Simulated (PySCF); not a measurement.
C7H5NSi (SMILES C#CC#C/C([SiH3])=C/C#N)

```xyz
14

C     4.5067   -0.2679   -0.4699
C     3.3036   -0.2272   -0.3887
C     1.9547   -0.1933   -0.2989
C     0.7415   -0.1948   -0.2233
C    -0.6468   -0.1412   -0.1276
Si   -1.4670    1.5525    0.1945
C    -1.3807   -1.2691   -0.2606
C    -2.7771   -1.2625   -0.1708
N    -3.9243   -1.2714   -0.0991
H     5.5521   -0.3012   -0.5402
H    -2.1999    1.4484    1.4544
H    -0.3867    2.5341    0.2823
H    -2.3517    1.8291   -0.9352
H    -0.9250   -2.2360   -0.4441
```

Geometry: GFN2-xTB.

Level of theory: CAM-B3LYP/def2-SVPD, SCF density, gas phase in PySCF.

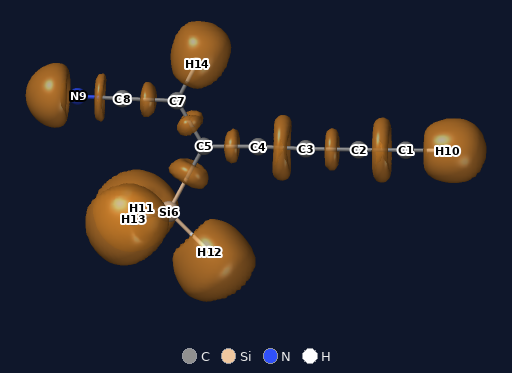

Figure 1. Isosurface of the electron localisation function at 0.85 (orange), seen at an oblique angle. Core shells and regions of very low density are left out.

### Identify the bonds, lone pairs and shells in this picture.

At this value the surface marks out six regions between bonded C–C atoms (shared pairs), one region between bonded C–N atoms (shared pairs), one region between bonded C–Si atoms (shared pairs), five regions around hydrogen nuclei and one lobe on N, pointing away from the bonds (lone pairs). Along the contacts the grid gives the following. C–N (1.15 Å): the ELF peaks at about 0.90 between the atoms: a short, multiple covalent bond. C–C (1.21 Å): the ELF peaks at about 0.85 between the atoms (a multiple bond).

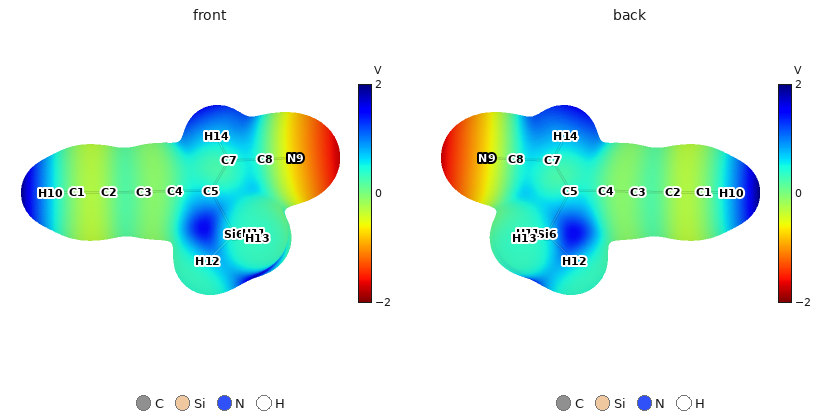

Figure 2. The electrostatic potential painted on the density surface at 0.002 e/bohr³, seen from the front and from behind; the colour scale runs from red (negative) to blue (positive).

### Where is the surface potential most negative and most positive?

The most negative region (about −1.7 V) lies over N9, the most positive (about +1.9 V) over H10. N9 is a likely acceptor of a hydrogen bond.

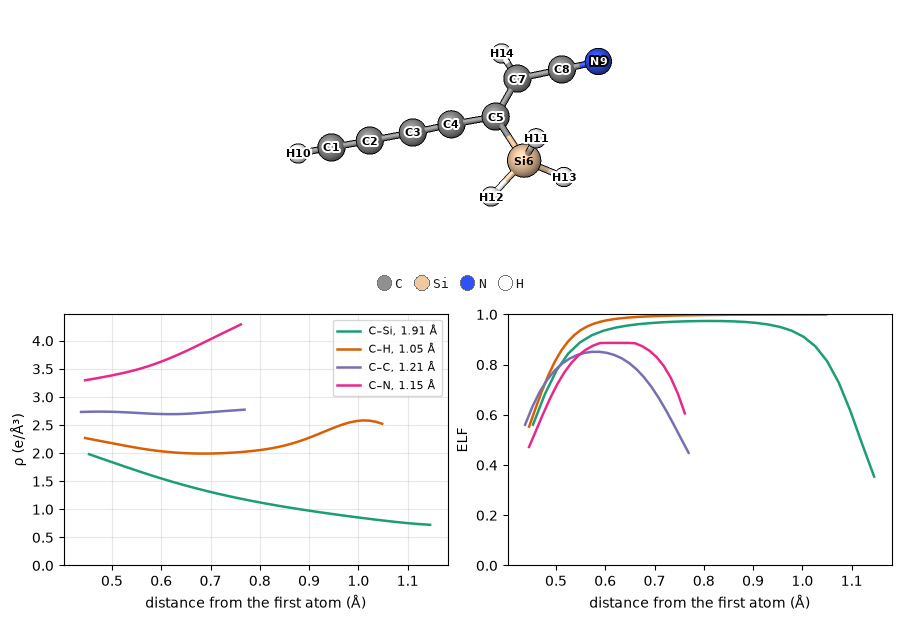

Figure 3. Total electron density and electron localisation function along straight lines between neighbouring atoms. The curves leave out the atomic cores. The structure is drawn too.

### Compare the contacts.

C–Si (1.91 Å): the density is about 0.91 e/Å³ at the midpoint; the ELF peaks at about 1 between the atoms: localised, covalent bonding.
C–H (1.05 Å): ρ at the midpoint is about 2.1 e/Å³; the ELF climbs to about 1 towards the hydrogen, as it does in any bond to H; a covalent bond by its length.
C–C (1.21 Å): ρ at the midpoint is about 2.7 e/Å³; the ELF peaks at about 0.85 between the atoms (a multiple bond).
C–N (1.15 Å): the density is about 3.6 e/Å³ at the midpoint; the ELF peaks at about 0.90 between the atoms; a multiple bond.

The TDDFT CAM-B3LYP/def2-SVPD run behind this (14 atoms in its input) took 1.8 min of wall time on one thread of Arm Neoverse N1, with a peak memory of 1 GiB. The host was shared with other jobs.
